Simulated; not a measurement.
# Gaps and decay in GaN/AlN stacks, part 2 of 5

How do the layer thicknesses change the gap of GaN/AlN? The crystals are GaN zinc blende(001) and AlN zinc blende(001), on a common net of side 3.164 Å (-1.7 % and +1.7 % against typed lattice constants near PBE's). Layer spacings come from each crystal relaxed along the normal on that net, and the joins take bond lengths estimated from both crystals. The stacks are then relaxed. The first steps treat the bulk crystals alone. LDA has lattice constants of its own, so the true strain differs.

LDA DFT, plane waves, PAW files (the session's first sound run).

So far, gap on path (eV): step 3 (the bulk crystal and its band edges, strain -0.0166 …) 1.90.

### Step 4. Relaxing along the normal, strain 0.0169, crystal AlN zinc blende(001)

System of this step: AlN. It takes space group I-4m2 (No. 119, tetragonal). Conventional cell: a = 3.164 Å, b = 3.164 Å, c = 4.348 Å, α = 90.00°, β = 90.00°, γ = 90.00°. Nearest to Al lie 4 N at 1.92 Å. Nearest to N lie 4 Al at 1.92 Å. Farther neighbours and most contacts between anions are not listed.

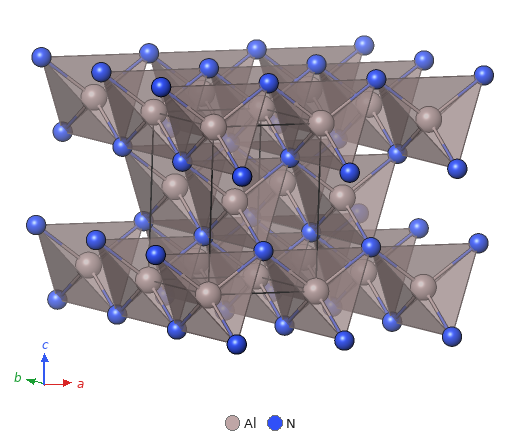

The cell of this step (aluminium light grey, nitrogen blue). 2×2×1 cells are drawn. Some periodic images of atoms are drawn too.

The crystal is held to the common net and relaxed along the normal.

input.yaml reads:

```yaml
crystal:
  lattice:
    - [3.164, 0.0, 0.0]
    - [0.0, 3.164, 0.0]
    - [0.0, 0.0, 4.3477998021]
  atoms:
    - { symbol: Al, position: [0.0, 0.0, 0.0] }
    - { symbol: "N", position: [0.5, 0.0, 0.25] }
    - { symbol: Al, position: [0.5, 0.5, 0.5] }
    - { symbol: "N", position: [0.0, 0.5, 0.75] }
kpoints:
  mp_grid: { grid: [8, 8, 6] }
scf:
  occupations: { method: fixed }
  max_iter: 120
hamiltonian:
  xc: lda
output: {}
relax:
  f_tol: 0.01
  max_steps: 40
  cell: { fix: [a, b, angles] }
```

Command:

```
$ dft run input.yaml --threads 4 --pin off --max-ram 10240MiB --backend cpu --events-out ev --progress --plain --runs-dir out
```

Numbers of over 12 decimals in the logs are rounded to 6 here.

The program printed:

```text
[...]
Crystal: 4 atoms, lattice volume = 43.525 Å³
Basis set: ecut = 420 eV, 847 PW (Γ)
Bands: 12, of which v1, the nominal top of the filled ones, is band 8 counted from 1 (7 counted from 0)
Symmetry: 16 space group operations
[...]
k-points: 60 of 384 (time reversal used)
[...]
SCF iter   1: F=—  HF=-1779.528479 eV  |F-HF|=—  |Δ(HF+E_count)|=         —  Δρ=8.80e-3  dr2=3.95e-2  ethr=1.77e-3  ⟨swp⟩=4.8  Hψ=4007  notcnv=0  defer=85
[...]
SCF iter   6: F=-1779.516678 eV  HF=-1779.516678 eV  |F-HF|=1.86e-11  |Δ(HF+E_count)|=   1.40e-9  Δρ=4.50e-7  dr2=4.32e-11  ethr=7.53e-11  ⟨swp⟩=1.9  Hψ=2160  notcnv=0
SCF 1 converged in 6 iterations: F = -1779.516678 eV  dr2 = 4.32e-11
[...]
relax step   1: F+E_penalty+E_count = -1779.51667806 eV  Δ(F+E_penalty+E_count) = +0.000e0 eV  max|allowed force component| = 5.551e-17 eV/Å  Δτ_max = 0.0000 Å  P = -11.492 GPa  Ω = 43.525 Å³  fix = [a, b, alpha, beta, gamma]  reactions: a -12.727, b -12.727 GPa  (6 SCF iters, dr2 threshold 1.00e-7 eV, accepted)
Crystal: 4 atoms, lattice volume = 42.672 Å³
Basis set: ecut = 420 eV, 831 PW (Γ)
[...]
SCF iter   5: F=-1779.555258 eV  HF=-1779.555258 eV  |F-HF|=7.66e-10  |Δ(HF+E_count)|=   3.98e-8  Δρ=2.87e-6  dr2=1.94e-9  ethr=2.50e-9  ⟨swp⟩=3.1  Hψ=1865  notcnv=0
SCF 2 converged in 5 iterations: F = -1779.555258 eV  dr2 = 1.94e-9
[...]
relax step   2: F+E_penalty+E_count = -1779.55525840 eV  Δ(F+E_penalty+E_count) = -3.858e-2 eV  max|allowed force component| = 2.160e-16 eV/Å  Δτ_max = 0.0000 Å  P = -8.111 GPa  Ω = 42.672 Å³  energy of the carried Pulay correction = +3.471e-3 eV  fix = [a, b, alpha, beta, gamma]  reactions: a -10.086, b -10.086 GPa  (5 SCF iters, dr2 threshold 4.00e-7 eV, accepted)
Crystal: 4 atoms, lattice volume = 41.942 Å³
Basis set: ecut = 420 eV, 823 PW (Γ)
[...]
SCF iter   5: F=-1779.567768 eV  HF=-1779.567768 eV  |F-HF|=3.54e-10  |Δ(HF+E_count)|=   2.84e-8  Δρ=2.43e-6  dr2=1.19e-9  ethr=2.50e-9  ⟨swp⟩=3.1  Hψ=1865  notcnv=0
SCF 3 converged in 5 iterations: F = -1779.567768 eV  dr2 = 1.19e-9
[...]
relax step   3: F+E_penalty+E_count = -1779.56776846 eV  Δ(F+E_penalty+E_count) = -1.251e-2 eV  max|allowed force component| = 2.134e-16 eV/Å  Δτ_max = 0.0000 Å  P = -5.016 GPa  Ω = 41.942 Å³  energy of the carried Pulay correction = +6.495e-3 eV  fix = [a, b, alpha, beta, gamma]  reactions: a -7.522, b -7.522 GPa  (5 SCF iters, dr2 threshold 4.00e-7 eV, accepted)
[...]
relax step   4: F+E_penalty+E_count = -1779.56297493 eV  Δ(F+E_penalty+E_count) = +4.794e-3 eV  max|allowed force component| = 2.010e-16 eV/Å  Δτ_max = 0.0000 Å  P = -5.215 GPa  Ω = 41.942 Å³  fix = [a, b, alpha, beta, gamma]  reactions: a -7.656, b -7.656 GPa  stress off target by 3.34e-1 GPa on what of the cell is left free  SCF on the basis re-selected at this cell (its energy is not comparable with the rows above)  (5 SCF iters)
[...]
relax step   5: F+E_penalty+E_count = -1779.56327970 eV  Δ(F+E_penalty+E_count) = -3.048e-4 eV  max|allowed force component| = 3.018e-16 eV/Å  Δτ_max = 0.0000 Å  P = -4.959 GPa  Ω = 41.883 Å³  energy of the carried Pulay correction = +2.443e-4 eV  fix = [a, b, alpha, beta, gamma]  reactions: a -7.440, b -7.440 GPa  (4 SCF iters, dr2 threshold 2.79e-7 eV, accepted)
[...]
SCF iter   4: F=-1779.563108 eV  HF=-1779.563108 eV  |F-HF|=6.82e-13  |Δ(HF+E_count)|=  2.12e-10  Δρ=1.47e-7  dr2=2.46e-12  ethr=1.00e-12  ⟨swp⟩=3.0  Hψ=2959  notcnv=0
SCF 6 converged in 4 iterations: F = -1779.563108 eV  dr2 = 2.46e-12
relax step   6: F+E_penalty+E_count = -1779.56310829 eV  Δ(F+E_penalty+E_count) = +1.714e-4 eV  max|allowed force component| = 3.044e-16 eV/Å  Δτ_max = 0.0000 Å  P = -4.964 GPa  Ω = 41.883 Å³  fix = [a, b, alpha, beta, gamma]  reactions: a -7.441, b -7.441 GPa  stress off target by 7.94e-3 GPa on what of the cell is left free  SCF on the basis re-selected at this cell (its energy is not comparable with the rows above)  (4 SCF iters)
[...]
SCF converged after 4 iterations
Free energy (F): -1779.563108 eV
[...]
Internal energy: -1779.563108 eV  (E = F + TS)
E sigma→0 (E₀):  -1779.563108 eV
Fermi energy:    6.805726 eV
[...]
--- Stress (GPa, compression-positive) ---
       -7.441334       0.000000       0.000000
        0.000000      -7.441334       0.000000
        0.000000       0.000000      -0.007936
  P = ⅓ Tr σ = -4.9635 GPa (-49.635 kbar)
--- Relaxed structure (4 steps of the walk, 4 accepted, 2 SCFs on fresh bases) ---
[...]
cell:  # Å, volume = 41.8831 Å³
    - [3.164, 0.0, 0]
    - [0.0, 3.164, 0]
    - [0, 0, 4.183754]
  atoms:
    - { symbol: Al, position: [0, 0, 0] }
    - { symbol: N, position: [0.500000, 0, 0.250000] }
    - { symbol: Al, position: [0.500000, 0.500000, 0.500000] }
    - { symbol: N, position: [0, 0.500000, 0.75] }
```

It took 1.5 s on 4 threads of AMD EPYC 9R45, shared host; peak memory 0.4 GiB; 5 s of CPU time.

Relaxation path:

| step | energy less that of the first step (eV) | largest force component (eV/Å) | pressure (GPa) | volume (Å³) |
| --- | --- | --- | --- | --- |
| 1 | 0.0000 | 0.0000 | -11.49 | 43.53 |
| 2 | -0.0386 | 0.0000 | -8.11 | 42.67 |
| 3 | -0.0511 | 0.0000 | -5.02 | 41.94 |
| 4* | -0.0463 | 0.0000 | -5.22 | 41.94 |
| 5 | -0.0466 | 0.0000 | -4.96 | 41.88 |
| 6* | -0.0464 | 0.0000 | -4.96 | 41.88 |

Relaxation steps marked * repeat the geometry before them on a plane-wave basis chosen anew for their cell, so energy and pressure can jump there.

Forces are held to the 16 operations that the run works with; a distortion that breaks them can't arise in this run.

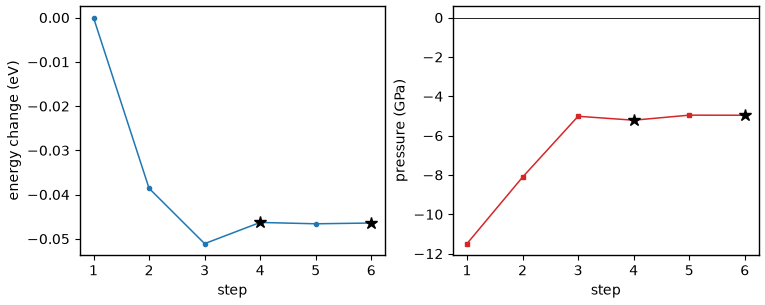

Energy and pressure along the relaxation. Stars mark steps on a basis chosen anew.

| conventional cell, symmetrised | before | after | change |
| --- | --- | --- | --- |
| a (Å) | 3.164 | 3.164 | +0.0 % |
| b (Å) | 3.164 | 3.164 | +0.0 % |
| c (Å) | 4.348 | 4.184 | -3.8 % |
| volume (Å³/atom) | 10.88 | 10.47 | -3.8 % |

Final coordinates:

```xyz
4
Lattice="3.1640 0.0000 0.0000 0.0000 3.1640 0.0000 0.0000 0.0000 4.1838" Properties=species:S:1:pos:R:3 pbc="T T T"
Al    0.0000    0.0000    0.0000
N     1.5820    0.0000    1.0459
Al    1.5820    1.5820    2.0919
N     0.0000    1.5820    3.1378
```

Numbers from this step:

```yaml
free_energy: -1779.5631 eV
fermi_energy: 6.806 eV
pressure: -4.964 GPa
```

### Step 5. Band edges, strain 0.0169, crystal AlN zinc blende(001)

The band edges of the next crystal.

input.yaml, as its differences from that of step 4:

```diff
@@ -4,3 +4,3 @@
     - [0.0, 3.164, 0.0]
-    - [0.0, 0.0, 4.3477998021]
+    - [0.0, 0.0, 4.1837539418]
   atoms:
@@ -12,2 +12,3 @@
   mp_grid: { grid: [8, 8, 6] }
+  band_path: { path: [VBM, CBM], npoints: 24 }
 scf:
@@ -17,6 +18,7 @@
   xc: lda
-output: {}
-relax:
-  f_tol: 0.01
-  max_steps: 40
-  cell: { fix: [a, b, angles] }
+output:
+  eigenvalues: true
+checkpoint:
+  write: AlN.run
+  compress: false
+  write_wavefunctions: false
```

The program printed:

```text
[...]
Crystal: 4 atoms, lattice volume = 41.883 Å³
Basis set: ecut = 420 eV, 821 PW (Γ)
Bands: 12, of which v1, the nominal top of the filled ones, is band 8 counted from 1 (7 counted from 0)
Symmetry: 16 space group operations
[...]
k-points: 60 of 384 (time reversal used)
[...]
SCF iter   1: F=—  HF=-1779.574826 eV  |F-HF|=—  |Δ(HF+E_count)|=         —  Δρ=8.93e-3  dr2=3.84e-2  ethr=1.77e-3  ⟨swp⟩=4.9  Hψ=4005  notcnv=0  defer=95
[...]
SCF iter   6: F=-1779.563108 eV  HF=-1779.563108 eV  |F-HF|=1.09e-11  |Δ(HF+E_count)|=  7.66e-10  Δρ=4.16e-7  dr2=3.26e-11  ethr=6.20e-11  ⟨swp⟩=2.8  Hψ=3381  notcnv=0
SCF 1 converged in 6 iterations: F = -1779.563108 eV  dr2 = 3.26e-11
[...]
SCF converged after 6 iterations
Free energy (F): -1779.563108 eV
[...]
Internal energy: -1779.563108 eV  (E = F + TS)
E sigma→0 (E₀):  -1779.563108 eV
Fermi energy:    6.805728 eV
[...]
--- Band table (eV; the first three rows and the last of 60) ---
  k-point 0: bands = [... 4 lower, 4.4942, 6.5609, 6.5609, 6.8057, 9.7120, 10.8024, 14.3239, 18.9018]
  k-point 1: bands = [... 4 lower, 4.6084, 6.1787, 6.3898, 6.3898, 10.2157, 11.4890, 14.5401, 18.3779]
  k-point 2: bands = [... 4 lower, 4.9348, 5.0078, 5.9536, 5.9536, 11.5012, 12.6152, 15.1776, 17.2764]
  k-point 59: bands = [... 4 lower, 3.1333, 3.1333, 3.8811, 3.8811, 13.0734, 13.0734, 17.8133, 17.8133]
```

Wall time 0.82 s (4 threads); peak memory 0.38 GiB; 2.6 s of CPU time.

Numbers from this step:

| Item | Value |
| --- | --- |
| gap on the k-mesh | 2.906 eV |
| gap on path | 2.906 eV, by band count; negative where bands overlap |

Levels at VBM (eV): -4.67, -2.31, -2.31, -0.24, -0.24, 0.00, 2.91, 4.00, 7.52.

The searched edges give 2.91 eV, as on the mesh.

### Step 6. Relaxation, stack GaN 2 / AlN 2, atomic layers of each crystal 2×2

System of this step: GaN (2) / AlN (2). The cell holds 4 atoms: 1 Ga, 2 N and 1 Al. Its edges and angles: a = 3.164 Å, b = 3.164 Å, c = 4.310 Å, α = 90.0°, β = 90.0°, γ = 90.0°. Regions: 0: GaN, 2 atoms (1 Ga and 1 N); 1: AlN, 2 atoms (1 Al and 1 N). The structure's axis is c.

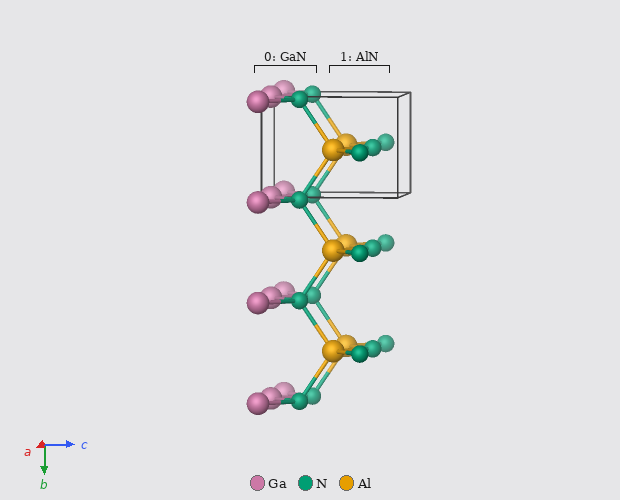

The cell of this step (gallium pink, nitrogen teal, aluminium orange). 2×3×1 cells are drawn. Some periodic images of atoms are drawn too.

The stack is relaxed at a fixed cell, since the spacings at the joins were only estimated. The total length stays as laid.

input.yaml reads:

```yaml
crystal:
  lattice:
    - [3.164, 0.0, 0.0]
    - [0.0, 3.164, 0.0]
    - [0.0, 0.0, 4.3095153978]
  atoms:
    - { symbol: Ga, position: [0.0, 0.0, 0.0] }
    - { symbol: "N", position: [0.5, 0.0, 0.2572292962] }
    - { symbol: Al, position: [0.5, 0.5, 0.5052014072] }
    - { symbol: "N", position: [0.0, 0.5, 0.7479058389] }
kpoints:
  mp_grid: { grid: [8, 8, 6] }
scf:
  occupations: { method: fixed }
  max_iter: 120
hamiltonian:
  xc: lda
output:
  eigenvalues: false
  forces: true
relax:
  f_tol: 0.02
  max_steps: 40
```

The program printed:

```text
settings of this run that can trade accuracy for cost: output.eigenvalues: false. Do not mix this run's numbers with those of runs without the same settings; the input reference describes each key
[...]
Crystal: 4 atoms, lattice volume = 43.142 Å³
Basis set: ecut = 420 eV, 839 PW (Γ)
Bands: 17, of which v1, the nominal top of the filled ones, is band 13 counted from 1 (12 counted from 0)
Symmetry: 4 space group operations
[...]
k-points: 100 of 384 (time reversal used)
[...]
SCF iter   1: F=—  HF=-4971.872021 eV  |F-HF|=—  |Δ(HF+E_count)|=         —  Δρ=1.12e-2  dr2=5.40e-2  ethr=1.77e-3  ⟨swp⟩=4.8  Hψ=7391  notcnv=0  defer=154
[...]
SCF iter   6: F=-4971.855685 eV  HF=-4971.855685 eV  |F-HF|=2.98e-7  |Δ(HF+E_count)|=   2.70e-7  Δρ=3.07e-5  dr2=3.93e-7  ethr=5.76e-9  ⟨swp⟩=2.0  Hψ=5653  notcnv=0
SCF 1 converged in 6 iterations: F = -4971.855685 eV  dr2 = 3.93e-7
[...]
relax step   1: F+E_penalty+E_count = -4971.85568453 eV  Δ(F+E_penalty+E_count) = +0.000e0 eV  max|allowed force component| = 6.029e-1 eV/Å  Δτ_max = 0.0000 Å  (6 SCF iters, dr2 threshold 1.00e-5 eV, accepted)
[...]
SCF iter   5: F=-4971.870567 eV  HF=-4971.870567 eV  |F-HF|=1.97e-7  |Δ(HF+E_count)|=   7.44e-7  Δρ=6.91e-5  dr2=7.58e-7  ethr=3.26e-8  ⟨swp⟩=3.7  Hψ=4761  notcnv=0
SCF 2 converged in 5 iterations: F = -4971.870567 eV  dr2 = 7.58e-7
relax step   2: F+E_penalty+E_count = -4971.87056688 eV  Δ(F+E_penalty+E_count) = -1.488e-2 eV  max|allowed force component| = 2.877e-1 eV/Å  Δτ_max = 0.0131 Å  (5 SCF iters, dr2 threshold 2.27e-5 eV, accepted)
SCF iter   1: F=—  HF=-4971.875065 eV  |F-HF|=—  |Δ(HF+E_count)|=         —  Δρ=1.77e-3  dr2=1.69e-3  ethr=6.69e-5  ⟨swp⟩=4.0  Hψ=4804  notcnv=0  defer=100
[...]
SCF iter   5: F=-4971.874446 eV  HF=-4971.874447 eV  |F-HF|=2.02e-7  |Δ(HF+E_count)|=   2.62e-7  Δρ=6.04e-5  dr2=5.78e-7  ethr=1.61e-8  ⟨swp⟩=4.0  Hψ=5187  notcnv=0
SCF 3 converged in 5 iterations: F = -4971.874446 eV  dr2 = 5.78e-7
relax step   3: F+E_penalty+E_count = -4971.87444648 eV  Δ(F+E_penalty+E_count) = -3.880e-3 eV  max|allowed force component| = 5.092e-3 eV/Å  Δτ_max = 0.0120 Å  (5 SCF iters, dr2 threshold 5.17e-6 eV, accepted)
[...]
SCF iter   3: F=-4971.874447 eV  HF=-4971.874447 eV  |F-HF|=5.90e-8  |Δ(HF+E_count)|=   3.21e-8  Δρ=1.57e-5  dr2=8.23e-8  ethr=3.85e-10  ⟨swp⟩=4.0  Hψ=5729  notcnv=0
SCF 4 converged in 3 iterations: F = -4971.874447 eV  dr2 = 8.23e-8
relax step   4: F+E_penalty+E_count = -4971.87444662 eV  Δ(F+E_penalty+E_count) = -1.388e-7 eV  max|allowed force component| = 5.066e-3 eV/Å  Δτ_max = 0.0000 Å  (3 SCF iters, accepted)
SCF converged after 3 iterations
Free energy (F): -4971.874447 eV
[...]
Internal energy: -4971.874447 eV  (E = F + TS)
E sigma→0 (E₀):  -4971.874447 eV
Fermi energy:    8.194987 eV
[...]
--- Forces (eV/Å), atoms counted from 1 ---
  atom   1  Ga     0.00000000     0.00000000     0.00348417
  atom   2  N      0.00000000     0.00000000    -0.00118286
  atom   3  Al     0.00000000     0.00000000    -0.00509873
  atom   4  N      0.00000000     0.00000000     0.00266650
  max |Σ_I F_I| component: 1.31e-4 eV/Å
--- Relaxed structure (4 steps of the walk, 4 accepted, 0 SCFs on fresh bases) ---
  F+E_penalty+E_count = -4971.87444662 eV   max|allowed force component| = 5.066e-3 eV/Å
  atoms:
    - { symbol: Ga, position: [0.0, 0.0, 0.00255832] }
    - { symbol: N, position: [0.5, 0.0, 0.263048] }
    - { symbol: Al, position: [0.5, 0.5, 0.502622] }
    - { symbol: N, position: [0.0, 0.5, 0.742108] }
[...]
```

The job ended after 1.8 s (4 threads; peak memory 0.46 GiB).

Step by step:

| step | energy less that of the first step (eV) | largest force component (eV/Å) |
| --- | --- | --- |
| 1 | 0.0000 | 0.6029 |
| 2 | -0.0149 | 0.2877 |
| 3 | -0.0188 | 0.0051 |
| 4 | -0.0188 | 0.0051 |

The run keeps the 4 symmetry operations that it works with, so distortions that break them were not tested.

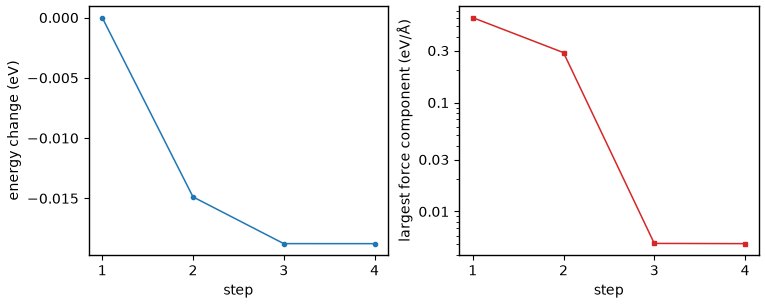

Energy and largest force along the relaxation.

The atoms that moved most (Å):

| atom | dx | dy | dz | length |
| --- | --- | --- | --- | --- |
| N2 | 0.000 | 0.000 | 0.025 | 0.025 |
| N4 | 0.000 | 0.000 | -0.025 | 0.025 |
| Al3 | 0.000 | 0.000 | -0.011 | 0.011 |
| Ga1 | 0.000 | 0.000 | 0.011 | 0.011 |

The relaxed structure:

```xyz
4
Lattice="3.1640 0.0000 0.0000 0.0000 3.1640 0.0000 0.0000 0.0000 4.3095" Properties=species:S:1:pos:R:3 pbc="T T T"
Ga    0.0000    0.0000    0.0110
N     1.5820    0.0000    1.1336
Al    1.5820    1.5820    2.1661
N     0.0000    1.5820    3.1981
```

This step gave:

- free energy: -4971.8744 eV
- Fermi energy: 8.195 eV

The largest force component on a free atom ends at 0.0051 eV/Å.

[end of part 2 of 5]

[Logs are printed without paths, hosts, clocks, repeated set-up lines and the standing remarks that a program may print on its own settings, such as how far it seeks lower states.]

[Hosts, paths, dates, database ids (printed as entryN), source tags and the programs' standing remarks are cut or masked in the printed files.]
